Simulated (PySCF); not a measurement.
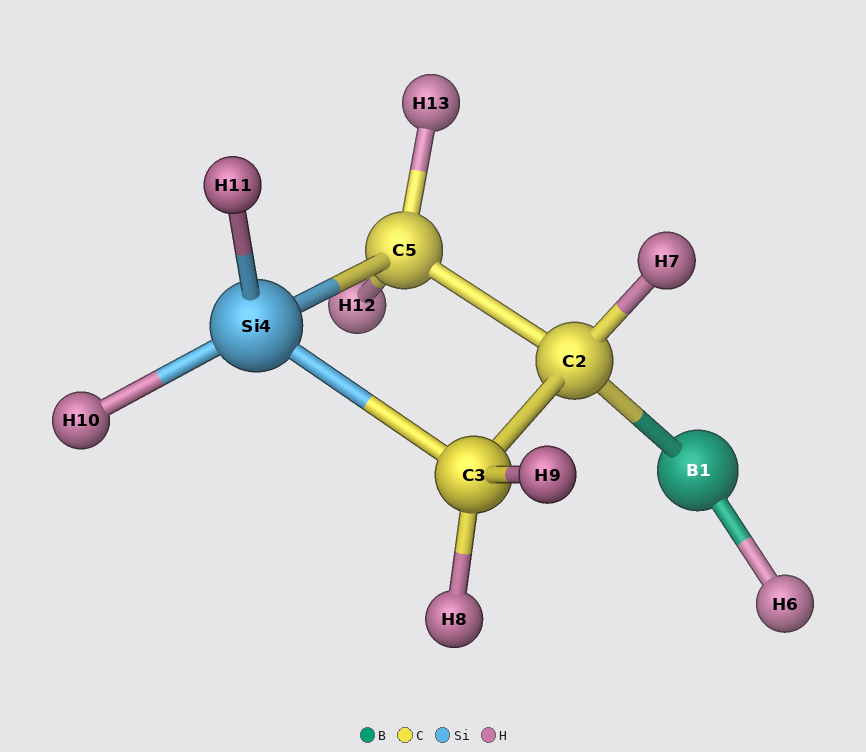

Charge 0, doublet. Computed geometry: GFN2-xTB optimisation. No frequency run is at hand to confirm it as a minimum. Computed with UKS B3LYP, pcH-1 on B C H Si, non-relativistic (PySCF 2.14.0). Fermi-contact and spin-dipolar terms alone, no spin-orbit part.

> Which nucleus has the largest dipolar (anisotropic) hyperfine coupling?

11B at B1: principal values −43.4, −42.7, 86.0 MHz.

List the isotropic and dipolar parts for the nuclei with the largest dipolar parts, one of each equivalent set.

| atom | isotope | a_iso (MHz) | dipolar part (MHz) |
| --- | --- | --- | --- |
| B1 | 11B | 323.2 | −43.4, −42.7, 86.0 |
| H6 | 1H | 59.8 | −19.6, −1.3, 20.9 |
| H7 | 1H | −4.5 | −5.0, −3.6, 8.6 |
| C2 | 13C | 21.9 | −4.4, −3.3, 7.7 |
| C3 | 13C | 36.6 | −4.1, −3.4, 7.5 |
| H12 | 1H | −1.5 | −4.3, −2.0, 6.3 |
| H8 | 1H | 1.5 | −3.7, −1.4, 5.1 |
| Si4 | 29Si | −1.3 | −4.4, 2.0, 2.4 |

The geometry is semi-empirical. Around B, Si such bond lengths and angles can be off by a tenth of an ångström or more and by several degrees, and values that hang on the shape move with them.

Timing: the PySCF run behind this (13 atoms in its input) needed 29 s on one thread of Arm Neoverse V2, with a peak memory of 0.83 GiB. The host was shared, so the time is rough.
